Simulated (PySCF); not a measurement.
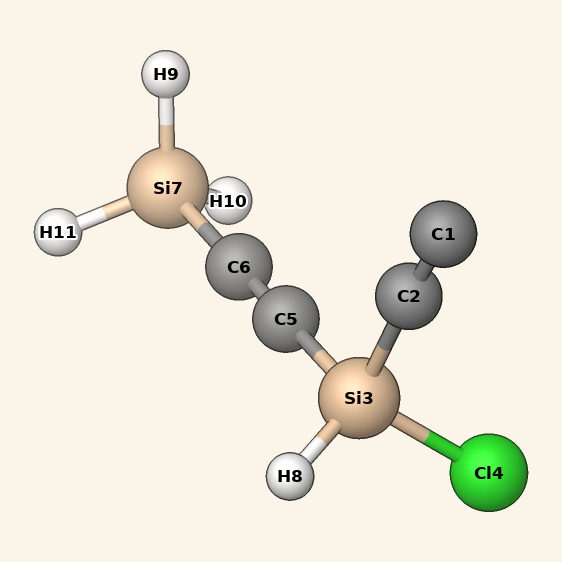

The species is neutral and a spin doublet. The geometry was computed by an optimisation with GFN2-xTB. No frequency run is at hand to confirm it as a minimum. Method: UKS B3LYP, pcH-1 on C Cl H Si, non-relativistic (PySCF 2.14.0). Fermi-contact and spin-dipolar terms alone, no spin-orbit part.

Which nucleus has the largest dipolar (anisotropic) hyperfine coupling?

13C at C1: principal values −56.5, −56.2, 112.8 MHz.

List the isotropic and dipolar parts for the nuclei with the largest dipolar parts, one of each equivalent set.

| atom | isotope | a_iso (MHz) | dipolar part (MHz) |
| --- | --- | --- | --- |
| C1 | 13C | 936.4 | −56.5, −56.2, 112.8 |
| C2 | 13C | 138.7 | −28.5, −28.3, 56.8 |
| Si3 | 29Si | −20.2 | −8.2, 4.0, 4.2 |
| H8 | 1H | 0.9 | −1.0, −0.7, 1.8 |
| Cl4 | 35Cl | −1.2 | −1.0, −0.4, 1.4 |
| C6 | 13C | 0.4 | −0.7, −0.2, 0.9 |
| C5 | 13C | −0.8 | −0.5, −0.3, 0.8 |
| H9 | 1H | 0.6 | −0.3, −0.2, 0.5 |

The geometry is semi-empirical. Around Si such bond lengths and angles can be off by a tenth of an ångström or more and by several degrees, and values that hang on the shape move with them.

Time and hardware: the PySCF run behind this (11 atoms in its input) took 70 s on one thread of Arm Neoverse V1, with a peak memory of 0.91 GiB. The host was shared with other jobs.
